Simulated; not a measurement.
# Simulated STM of Cu(100)-(3x1)-In surface alloy, part 2 of 3

Aim: Tersoff-Hamann images and vacuum spectra of Cu(100)-(3x1)-In surface alloy.

Plane-wave DFT, PBE-D3(BJ), built-in PAW (the session's first sound run).

So far, work function, upper face (eV): step 2 (relaxing the slab) 4.29.

## Step 3: Images and spectra

This step: plane-wave DFT, PBE-D3(BJ), built-in PAW; Tersoff-Hamann images.

In the Tersoff-Hamann model the current follows the density of the states between the Fermi level and the bias, at the tip's place. That density is a faint tail, so the mesh is dense, empty bands are added and converged tightly, and narrow windows give the spectrum.

input.yaml reads:

```yaml
crystal:
  lattice:
    - [7.6579664403, 0.0, 0.0]
    - [0.0, 2.5526554801, 0.0]
    - [0.0, 0.0, 22.875]
  atoms:
    - { symbol: Cu, position: [0.1666666667, 0.5, 0.3715846995] }
    - { symbol: Cu, position: [0.5000000017, 0.5, 0.3715846995] }
    - { symbol: Cu, position: [0.8333333317, 0.5, 0.3715846995] }
    - { symbol: Cu, position: [1.7e-09, 0.0, 0.4504918033] }
    - { symbol: Cu, position: [0.3333333317, 0.0, 0.4504918033] }
    - { symbol: Cu, position: [0.6666666667, 0.0, 0.4504918033] }
    - { symbol: Cu, position: [0.1666666667, 0.5, 0.5269288976] }
    - { symbol: Cu, position: [0.5029337843, 0.5, 0.5286762982] }
    - { symbol: Cu, position: [0.830399549, 0.5, 0.5286762982] }
    - { symbol: Cu, position: [0.0070550462, 0.0, 0.6036433119] }
    - { symbol: Cu, position: [0.3262782872, 0.0, 0.6036433119] }
    - { symbol: In, position: [0.6666666667, 0.0, 0.6311439904] }
kpoints:
  mp_grid: { grid: [8, 24, 1] }
hamiltonian:
  xc: pbe
  dispersion: d3bj
scf:
  occupations: { method: fermi_dirac, width: 0.05 }
  convergence: { dr2_threshold: 1.0e-09 }
  n_extra_bands: 25
efield:
  axis: 3
  dipole_correction: true
  ramp_position: 0.97
  ramp_width: 0.06
output:
  band_densities:
    - { e_range: [-0.1, 0] }
    - { e_range: [-0.5, 0] }
    - { e_range: [-1.0, 0] }
    - { e_range: [0, 0.1] }
    - { e_range: [0, 0.5] }
    - { e_range: [0, 1.0] }
    - { e_range: [-2.0, -1.8] }
    - { e_range: [-1.8, -1.6] }
    - { e_range: [-1.6, -1.4] }
    - { e_range: [-1.4, -1.2] }
    - { e_range: [-1.2, -1.0] }
    - { e_range: [-1.0, -0.8] }
    - { e_range: [-0.8, -0.6] }
    - { e_range: [-0.6, -0.4] }
    - { e_range: [-0.4, -0.2] }
    - { e_range: [-0.2, 0.0] }
    - { e_range: [0.0, 0.2] }
    - { e_range: [0.2, 0.4] }
    - { e_range: [0.4, 0.6] }
    - { e_range: [0.6, 0.8] }
    - { e_range: [0.8, 1.0] }
    - { e_range: [1.0, 1.2] }
    - { e_range: [1.2, 1.4] }
    - { e_range: [1.4, 1.6] }
    - { e_range: [1.6, 1.8] }
    - { e_range: [1.8, 2.0] }
  band_residual_tolerance: 0.0001
  dos: { projected: true, e_range: [-5, 4] }
  write_potential: true
  write_density: true
  volumetric_format: npy
```

On the command line:

```console
dft run input.yaml --threads 4 --pin off --max-ram 6144MiB --backend cpu --events-out ev --progress --plain --runs-dir out
```

Numbers of over 12 decimals in the logs are rounded to 6 here.

The log of the run:

```text
[...]
Crystal: 12 atoms, lattice volume = 447.164 Å³
Basis set: ecut = 420 eV, 8781 PW (Γ)
Bands: 136, of which v1, the nominal top of the filled ones, is band 111 counted from 1 (110 counted from 0)
Symmetry: 4 space group operations
[...]
k-points: 65 of 192
[...]
SCF iter   1: F=—  HF=-78476.186939 eV  |F-HF|=—  |Δ(HF+E_count)|=         —  Δρ=1.77e-3  dr2=6.97e-2  ethr=1.77e-3  p=0.029 e·Å  D=1.17e-2 V/Å  ΔV_dip=-0.27 eV  dr2_dipole=1.60e-2  V_vac-E_F(+/−)=4.19/4.46 eV  ⟨swp⟩=7.7  Hψ=38448  notcnv=0  defer=541
[...]
SCF iter  12: F=-78476.201539 eV  HF=-78476.201539 eV  |F-HF|=4.37e-10  |Δ(HF+E_count)|=   5.21e-9  Δρ=4.53e-7  dr2=9.30e-10  ethr=1.00e-12  p=0.023 e·Å  D=9.42e-3 V/Å  ΔV_dip=-0.22 eV  dr2_dipole=6.48e-11  V_vac-E_F(+/−)=4.31/4.52 eV  ⟨swp⟩=18.7  Hψ=49250  notcnv=0
SCF 1 converged in 12 iterations: F = -78476.201539 eV  dr2 = 9.30e-10
[...]
SCF converged after 12 iterations
Free energy (F): -78476.201539 eV
[...]
Internal energy: -78476.170813 eV  (E = F + TS)
E sigma→0 (E₀):  -78476.186176 eV
Entropy (-TS):   -0.030725 eV (-2.560 meV/atom)
Fermi energy:    2.618899 eV
Dipole field:    D = 0.009426 V/Å  (p = 0.023293 e·Å, saw-weighted, corrected)
Work function:   Φ+ = 4.3058 eV   Φ− = 4.5214 eV
[...]
--- Band table (eV; the first three rows and the last of 65) ---
  k-point 0: bands = [... 107 lower, 1.0955, 1.1056, 1.1228, 1.1429, 1.1817, 1.8084, 1.9973, 3.0157, ... 21 higher]
  k-point 1: bands = [... 107 lower, 1.1072, 1.1169, 1.1208, 1.1760, 1.1765, 1.8784, 2.0745, 3.0961, ... 21 higher]
  k-point 2: bands = [... 107 lower, 1.1022, 1.1180, 1.1261, 1.1679, 1.3747, 2.0615, 2.2765, 3.3156, ... 21 higher]
  k-point 64: bands = [... 107 lower, 2.7371, 2.9249, 3.2162, 3.3785, 3.5963, 4.2370, 4.6726, 4.8411, ... 21 higher]
--- Band densities, each state counted as filled ---
  window                                       electrons  max residual (eV)  cut levels
  e_range: [-0.1, 0]                            0.291667             3.5e-6           0
  e_range: [-0.5, 0]                            2.114583             3.5e-6           0
  e_range: [-1, 0]                              4.437500             3.5e-6           0
  e_range: [0, 0.1]                             0.333333             5.8e-6           0
  e_range: [0, 0.5]                             2.000000             1.5e-5           0
  e_range: [0, 1]                               3.645833             2.0e-5           0
  e_range: [-2, -1.8]                           9.468750             2.4e-6           0
  e_range: [-1.8, -1.6]                        10.645833             2.3e-6           0
  e_range: [-1.6, -1.4]                         7.260417             2.1e-6           0
  e_range: [-1.4, -1.2]                         1.687500             1.7e-6           0
  e_range: [-1.2, -1]                           1.052083             1.3e-6           0
  e_range: [-1, -0.8]                           1.177083             2.3e-6           0
  e_range: [-0.8, -0.6]                         0.729167             2.4e-6           0
  e_range: [-0.6, -0.4]                         0.885417             2.4e-6           0
  e_range: [-0.4, -0.2]                         0.854167             2.5e-6           0
  e_range: [-0.2, 0]                            0.791667             3.5e-6           0
  e_range: [0, 0.2]                             0.677083             1.5e-5           0
  e_range: [0.2, 0.4]                           0.739583             1.5e-5           0
  e_range: [0.4, 0.6]                           0.906250             1.5e-5           0
  e_range: [0.6, 0.8]                           0.635417             2.0e-5           0
  e_range: [0.8, 1]                             0.687500             1.5e-5           0
  e_range: [1, 1.2]                             0.802083             4.9e-5           0
  e_range: [1.2, 1.4]                           0.791667             4.1e-5           0
  e_range: [1.4, 1.6]                           0.625000             7.1e-6           0
  e_range: [1.6, 1.8]                           0.875000             6.9e-6           0
  e_range: [1.8, 2]                             0.781250             6.8e-6           0
```

Wall time 4.4 min (4 threads of Arm Neoverse V1, shared host); peak memory 4.2 GiB; 18 min of CPU time.

This step gave:

```yaml
energy_at_zero_smearing: -78476.1862 eV
work_function_upper_face: 4.306 eV
work_function_lower_face: 4.521 eV
dipole_along_the_normal: 0.02329 e·Å
decay_constant_at_minus_0p1_v: 1.153 Å⁻¹
decay_constant_at_minus_0p5_v: 1.147 Å⁻¹
decay_constant_at_minus_1_v: 1.161 Å⁻¹
decay_constant_at_plus_0p1_v: 1.160 Å⁻¹
decay_constant_at_plus_0p5_v: 1.092 Å⁻¹
decay_constant_at_plus_1_v: 1.092 Å⁻¹
step_between_the_vacuum_levels: -0.2156 eV
```

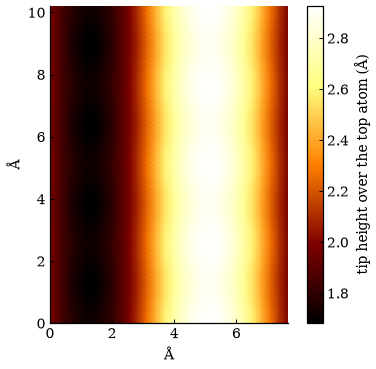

Tip height over the top atom over a1 and a2. Constant current at the density 3.850e-05 e/Å^3, sample bias +0.1 V. The cell is repeated, with its origin at the lower left corner.

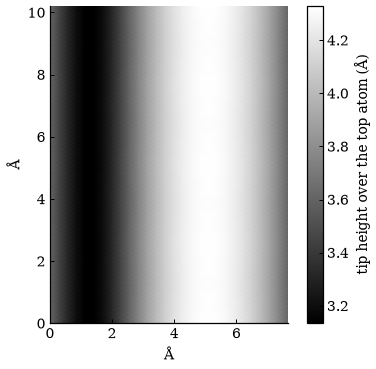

Tip height over the top atom over a1 and a2. Constant current at the density 1.326e-06 e/Å^3, sample bias +0.1 V. The cell is repeated, with its origin at the lower left corner.

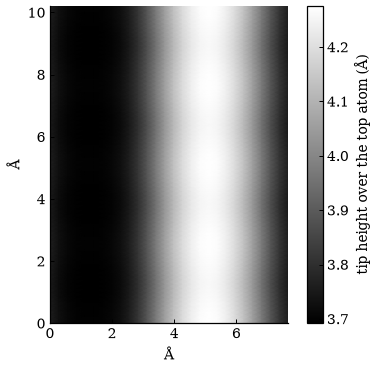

Tip height over the top atom over a1 and a2. Constant current at the density 3.202e-05 e/Å^3, sample bias +1 V. The cell is repeated, with its origin at the lower left corner.

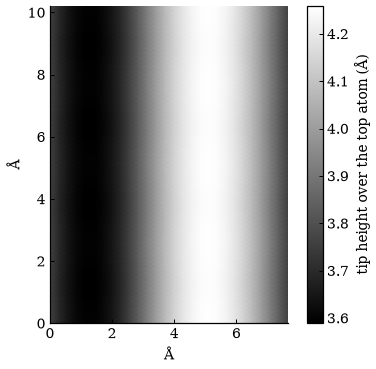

Tip height over the top atom over a1 and a2. Constant current at the density 1.160e-05 e/Å^3, sample bias -0.5 V. The cell is repeated, with its origin at the lower left corner.

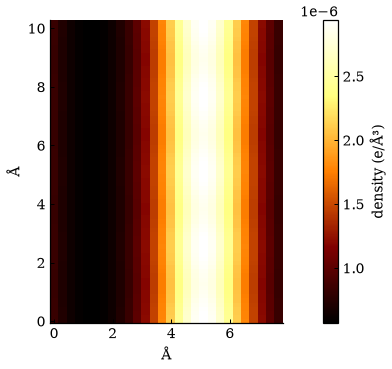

Density over a1 and a2. Constant height 4 Å over the top atom, sample bias -0.1 V. The cell is repeated, with its origin at the lower left corner.

Table of local density of states 4 A over the top atom by energy, zero at the Fermi level; values in e/(Å³ eV):

```tsv
energy (eV)	mean over the cell	over In (atom 12)	over Cu (atom 10)
-1.90	7.2e-6	1.2e-5	5.4e-6
-1.70	6.7e-6	1.2e-5	4.5e-6
-1.50	1.2e-5	2.5e-5	5.8e-6
-1.30	1.3e-5	3.0e-5	5.4e-6
-1.10	4.6e-6	9.2e-6	2.6e-6
-0.90	2.2e-5	4.2e-5	1.2e-5
-0.70	2.5e-5	5.2e-5	1.3e-5
-0.50	2.5e-5	4.9e-5	1.4e-5
-0.30	2.0e-5	4.1e-5	1.1e-5
-0.10	2.2e-5	3.9e-5	1.5e-5
-0.05	1.5e-5	2.9e-5	8.3e-6
0.05	1.3e-5	3.0e-5	5.7e-6
0.10	1.6e-5	2.9e-5	9.9e-6
0.30	2.9e-5	4.1e-5	2.4e-5
0.50	4.9e-5	1.0e-4	2.5e-5
0.70	4.4e-5	8.4e-5	2.6e-5
0.90	2.2e-5	4.6e-5	1.3e-5
1.10	5.2e-5	9.4e-5	3.4e-5
1.30	8.7e-5	1.3e-4	6.9e-5
1.50	8.5e-5	1.3e-4	6.5e-5
1.70	1.0e-4	1.5e-4	8.5e-5
1.90	5.5e-5	7.5e-5	4.8e-5
```

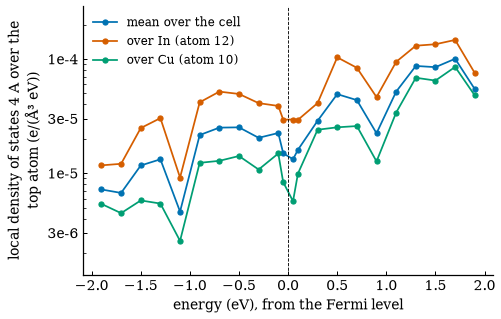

Local density of states 4 A over the top atom, plotted against energy.

States from 0 to 0.1 eV. Planar mean of the window's density against height over the top atom:

```tsv
height over the top atom (Å)	planar mean of the window's density (e/Å³)
1.50	2.8e-4
1.75	1.8e-4
2.00	1.1e-4
2.25	6.5e-5
2.50	3.8e-5
2.75	2.2e-5
3.00	1.3e-5
3.25	7.4e-6
3.50	4.2e-6
3.75	2.4e-6
4.00	1.3e-6
4.25	7.4e-7
4.50	4.1e-7
4.75	2.3e-7
5.00	1.3e-7
5.25	6.9e-8
5.50	3.8e-8
5.75	2.1e-8
6.00	1.1e-8
6.25	6.3e-9
6.50	3.4e-9
6.75	1.9e-9
```

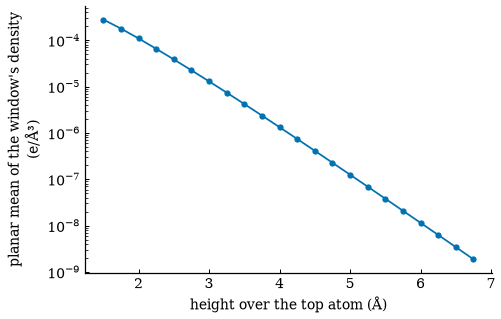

Planar mean of the window's density, plotted against height over the top atom.

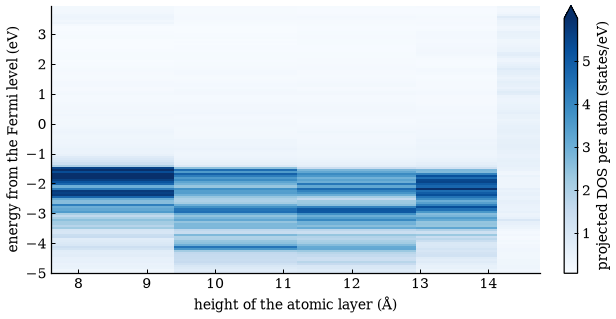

Projected DOS per atom over height of the atomic layer and energy from the Fermi level. Layers: Cu3 Cu3 Cu3 Cu2 In from below.

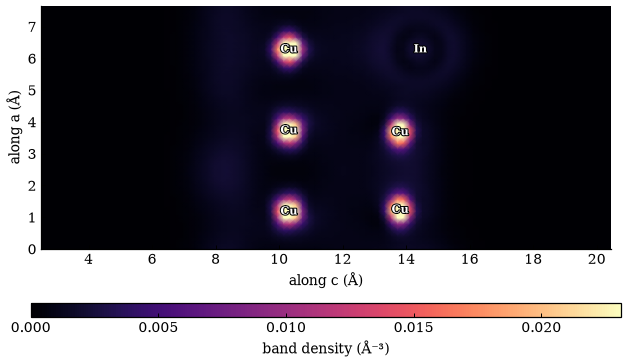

Band density in the ca plane at fractional y = 0.000, with atoms of Cu and In within 0.2 Å of it. The map starts off the cell's origin, so that atoms lie inside it. The far vacuum is left out of the map.

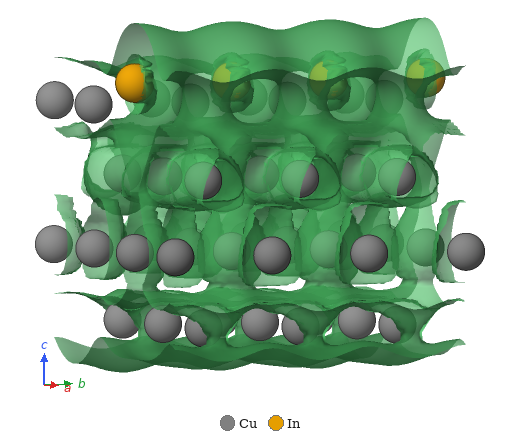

Surface of band density = 0.0012 Å⁻³, which holds about 70 % of the integral of its size. 1×3×1 cells are drawn.

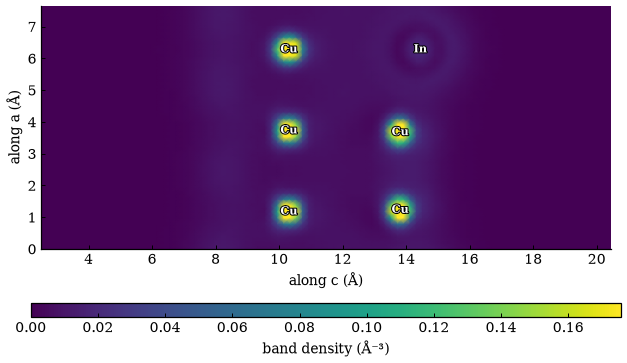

Band density in the ca plane at fractional y = 0.000, with atoms of Cu and In within 0.2 Å of it. The map starts off the cell's origin, so that atoms lie inside it. The far vacuum is left out of the map.

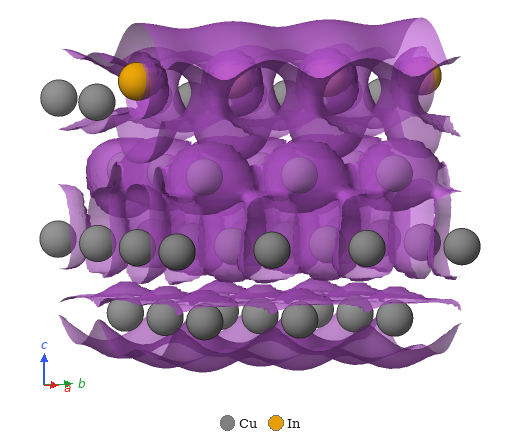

Surface of band density = 0.008 Å⁻³, which holds about 70 % of the integral of its size. 1×3×1 cells are drawn.

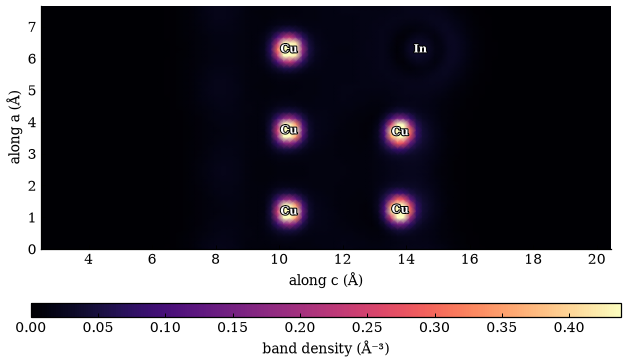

Band density in the ca plane at fractional y = 0.000, with atoms of Cu and In within 0.2 Å of it. The map starts off the cell's origin, so that atoms lie inside it. The far vacuum is left out of the map.

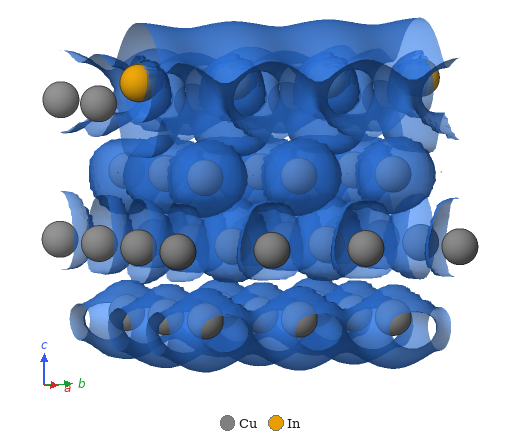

Surface of band density = 0.016 Å⁻³, which holds about 70 % of the integral of its size. 1×3×1 cells are drawn.

By hand: a state at energy E under a flat barrier decays with κ = 0.512 √(barrier in eV) Å⁻¹. For the window at +0.1 V the mean barrier is 4.31 − (+0.05) = 4.26 eV, so κ = 1.06 Å⁻¹ for states at the zone centre; the fit gives 1.16 Å⁻¹. It is larger, as for states with momentum along the surface, which decay faster.

Over the biases and setpoints the corrugation runs from 0.58 to 1.3 Å.

## Step 4: A changed input

A run with a changed input: it repeats the earlier run that gave the images with kpoints.mp_grid.grid from [8, 24, 1] to [2, 6, 1]; its output block differs too.

input.yaml, the sections that differ from step 3:

```yaml
kpoints:
  mp_grid: { grid: [2, 6, 1] }
output:
  band_densities: [{ e_range: [-0.5, 0] }, { e_range: [0, 0.5] }]
  write_potential: true
  write_density: true
  volumetric_format: npy
# crystal, hamiltonian, scf, efield: as in step 3
```

The log of the run:

```text
[...]
Crystal: 12 atoms, lattice volume = 447.164 Å³
Basis set: ecut = 420 eV, 8781 PW (Γ)
Bands: 136, of which v1, the nominal top of the filled ones, is band 111 counted from 1 (110 counted from 0)
Symmetry: 4 space group operations
[...]
k-points: 8 of 12
[...]
SCF iter   1: F=—  HF=-78475.935044 eV  |F-HF|=—  |Δ(HF+E_count)|=         —  Δρ=2.57e-3  dr2=1.02e-1  ethr=1.77e-3  p=0.029 e·Å  D=1.17e-2 V/Å  ΔV_dip=-0.27 eV  dr2_dipole=1.87e-5  V_vac-E_F(+/−)=4.19/4.46 eV  ⟨swp⟩=7.8  Hψ=4727  notcnv=0  defer=60
[...]
SCF iter  15: F=-78475.939973 eV  HF=-78475.939973 eV  |F-HF|=2.17e-9  |Δ(HF+E_count)|=   4.47e-9  Δρ=3.91e-7  dr2=6.44e-10  ethr=1.00e-12  p=0.025 e·Å  D=9.98e-3 V/Å  ΔV_dip=-0.23 eV  dr2_dipole=4.08e-11  V_vac-E_F(+/−)=4.28/4.51 eV  ⟨swp⟩=16.0  Hψ=4729  notcnv=0
SCF 1 converged in 15 iterations: F = -78475.939973 eV  dr2 = 6.44e-10
[...]
SCF converged after 15 iterations
Free energy (F): -78475.939973 eV
[...]
Internal energy: -78475.876596 eV  (E = F + TS)
E sigma→0 (E₀):  -78475.908284 eV
Entropy (-TS):   -0.063377 eV (-5.281 meV/atom)
Fermi energy:    2.626087 eV
Dipole field:    D = 0.009970 V/Å  (p = 0.024639 e·Å, saw-weighted, corrected)
Work function:   Φ+ = 4.2850 eV   Φ− = 4.5130 eV
[...]
--- Band table (eV; the first three rows and the last of 8) ---
  k-point 0: bands = [... 107 lower, 1.0653, 1.0814, 1.1005, 1.1336, 1.1404, 1.8204, 1.9986, 3.0263, ... 21 higher]
  k-point 1: bands = [... 107 lower, 1.0739, 1.1325, 1.3064, 1.3234, 1.9407, 2.6374, 2.9001, 4.0377, ... 21 higher]
  k-point 2: bands = [... 107 lower, 1.2518, 1.5233, 2.4888, 2.5120, 3.6011, 4.4410, 4.6757, 5.8221, ... 21 higher]
  k-point 7: bands = [... 107 lower, 2.7218, 2.9187, 3.2112, 3.3898, 3.5757, 4.2880, 4.6919, 4.8476, ... 21 higher]
--- Band densities, each state counted as filled ---
  window                                       electrons  max residual (eV)  cut levels
  e_range: [-0.5, 0]                            2.166667             1.0e-6           0
  e_range: [0, 0.5]                             2.666667             3.5e-5           0
```

It took 28 s on 4 threads; peak memory 1.6 GiB; 1.8 min of CPU time.

```tsv
quantity	this run	earlier run	difference
work function, upper face (eV)	4.285	4.306	-0.021
work function, lower face (eV)	4.513	4.521	-0.0084
dipole along the normal (e·Å)	0.02464	0.02329	0.0013
decay constant at -0.5 V (Å⁻¹)	1.222	1.147	0.075
corrugation at -0.5 V, setpoint from 2.5 Å (Å)	0.9888	0.8616	0.13
decay constant at +0.5 V (Å⁻¹)	1.071	1.092	-0.021
corrugation at +0.5 V, setpoint from 2.5 Å (Å)	0.6462	0.7892	-0.14
```

What moves beyond 0.01 in its unit (for the dipole 0.5 % and 5e-5 e·Å, for corrugations under 0.1 Å a tenth of their size): corrugation at +0.5 V, setpoint from 2.5 Å (-0.143 Å), corrugation at -0.5 V, setpoint from 2.5 Å (+0.127 Å), dipole along the normal (+0.00135 e·Å), decay constant at -0.5 V (+0.0747 Å⁻¹) and decay constant at +0.5 V (-0.0209 Å⁻¹), among others.

The change shows in the results, which are not taken further.

[end of part 2 of 3]

[Logs are printed without paths, hosts, clocks, repeated set-up lines and the standing remarks that a program may print on its own settings, such as how far it seeks lower states.]

[Hosts, paths, dates, database ids (printed as entryN), source tags and the programs' standing remarks are cut or masked in the printed files.]
